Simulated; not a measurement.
# wB97M-V/cc-pVTZ run of C2HF (SMILES C#CF)

Aim: the electronic atomisation energy of C2HF at wB97M-V/cc-pVTZ, from 4 runs. 

The results are computed with an electronic-structure code.

58 further runs of the same task are left out: 3 that didn't finish, 55 set aside as unsound or not needed.

## (1) The structure to begin with

C2HF: 4 atoms, total charge 0, spin state singlet. SMILES: `C#CF`. The coordinates come from a PBE0-D4/def2-TZVP relaxation.

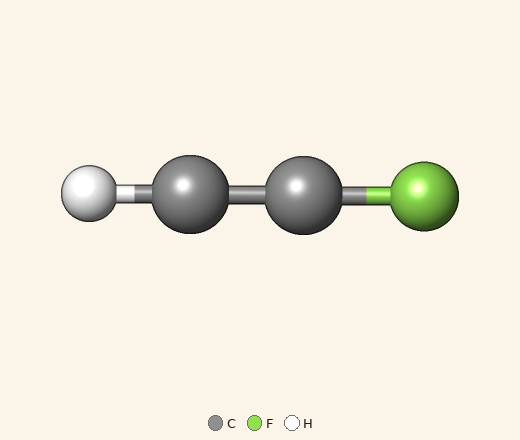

Viewed from a chosen angle; carbon grey, fluorine green, hydrogen white.

## (2) A single-point energy at wB97M-V/cc-pVTZ

Input file job.yaml:

```yaml
basis:
  gaussian:
    orbitals: cc-pVTZ
crystal:
  periodic: [false, false, false]
  atoms:
    - symbol: C
      position_ang: [-0.361030, 0.453110, -0.290220]
    - symbol: C
      position_ang: [0.303270, -0.380840, 0.243810]
    - symbol: F
      position_ang: [1.010600, -1.269010, 0.812300]
    - symbol: H
      position_ang: [-0.952830, 1.196740, -0.765890]
hamiltonian:
  xc: {name: wB97M-V}
accuracy: high
output: {orbitals: {seedname: orbitals}}
```

Launch:

```sh
dft run job.yaml --threads 1 --pin off --max-ram 3480MiB --events-out events.jsonl --progress --plain --runs-dir runs
```

The log of the run:

```text
Warning: RAYON_NUM_THREADS=1 ignored (pool sized by the plan → 1); use --threads N
Functional definition: wB97M-V
  name "wB97M-V"
  parameter omega = 0.3/bohr
  parameter cx = 0.15
  parameter cx01 = 1.007
  parameter cx10 = 0.259
  parameter css00 = 0.443
  parameter css04 = -1.437
  parameter css10 = -4.535
  parameter css20 = -3.390
  parameter css43 = 4.278
  parameter cos00 = 1.000
  parameter cos10 = 1.358
  parameter cos20 = 2.924
  parameter cos21 = -8.812
  parameter cos60 = -1.390
  parameter cos61 = 9.142
  parameter b = 6.0
  parameter c = 0.01
  gx(w, u) = 1 - cx + cx01*u + cx10*w
  gss(w, u) = css00 + css04*u^4 + css10*w + css20*w^2 + css43*w^4*u^3
  gos(w, u) = cos00 + cos10*w + (cos20 + cos21*u)*w^2 + (cos60 + cos61*u)*w^6
  exchange = spin_sum(e_x_unif_sr(omega)*gx(b97_w, b97_u_x)) + cx*exact_x_sr(omega) + exact_x_lr(omega)
  correlation = spin_sum(e_c_pw_mod_same_spin*gss(b97_w, b97_u_same))
      + integral(e_c_pw_mod_opposite_spin*gos(b97_w_opposite, b97_u_opposite)) + vv10(b, c)
1550 factors; integrals over basis functions are off by at most 2.5e-9 eV
237 factors; integrals over basis functions are off by at most 1.5e-9 eV
mean field evaluation 1: about -4801.8624 eV, gradient 3.6e1 eV
mean field evaluation 2: about -4802.2470 eV, gradient 3.2e1 eV
mean field evaluation 4: about -4804.3861 eV, gradient 1.1e0 eV
mean field evaluation 8: about -4804.3918 eV, gradient 2.8e-2 eV
mean field evaluation 16: about -4804.3918 eV, gradient 1.1e-6 eV
mean field -4804.39181432 eV, -176.5581426425 hartree, gradient 5.1e-8 eV, S^2 0.000000; 0 other end points of the search recorded, 0 dependent functions left out
reference -4804.39181717 eV, -176.5581427472 hartree; 11, 11 occupied and 93, 93 virtual orbitals, 1550 factors
Total energy: -4804.39181717 eV, -176.5581427472 hartree
```

It took 17 s on 1 thread of Arm Neoverse V2, shared host; peak memory 0.35 GiB.

## (3) The C atom at the same level

Input file in.yaml:

```yaml
crystal:
  periodic: [false, false, false]
  atoms:
    - {symbol: C, position_ang: [0.000000, 0.000000, 0.000000]}
basis:
  gaussian: {orbitals: cc-pVTZ}
magnetization: {spin_polarized: true, initial_magnetization: 2}
hamiltonian: {xc: {name: wB97M-V}}
accuracy: high
```

Run the same way, it converges to -37.84535 Eh (log not shown).

## (4) The F atom, same level

Input file in.yaml:

```yaml
crystal:
  periodic: [false, false, false]
  atoms:
    - symbol: F
      position_ang: [0.000000, 0.000000, 0.000000]
basis:
  gaussian: {orbitals: cc-pVTZ}
magnetization: {spin_polarized: true, initial_magnetization: 1}
hamiltonian: {xc: {name: wB97M-V}}
accuracy: high
```

Run the same way, it converges to -99.73732 Eh (log not shown).

## (5) The H atom

Input file molecule.yaml:

```yaml
crystal:
  periodic: [false, false, false]
  atoms:
    - symbol: H
      position_ang: [0.000000, 0.000000, 0.000000]
basis:
  gaussian:
    orbitals: cc-pVTZ
magnetization:
  spin_polarized: true
  initial_magnetization: 1
hamiltonian:
  xc: {name: wB97M-V}
accuracy: high
```

Run the same way, it converges to -0.49411 Eh (log not shown).

## (6) Summary of results

Level: wB97M-V/cc-pVTZ.

| quantity | value |
| --- | --- |
| molecule: total energy | -176.55814 Eh |
| molecule: HOMO energy | -10.56 eV |
| molecule: LUMO energy | 3.10 eV |
| molecule: HOMO–LUMO gap | 13.66 eV |
| C atom: total energy | -37.84535 Eh |
| C atom: ⟨S²⟩ | 2.002 |
| F atom: total energy | -99.73732 Eh |
| F atom: ⟨S²⟩ | 0.751 |
| H atom: total energy | -0.49411 Eh |
| H atom: ⟨S²⟩ | 0.750 |
| electronic atomisation energy | 17.307 eV |

Taking the molecule apart into free atoms costs 17.31 eV (1670 kJ/mol), before zero-point energy and without spin-orbit coupling.
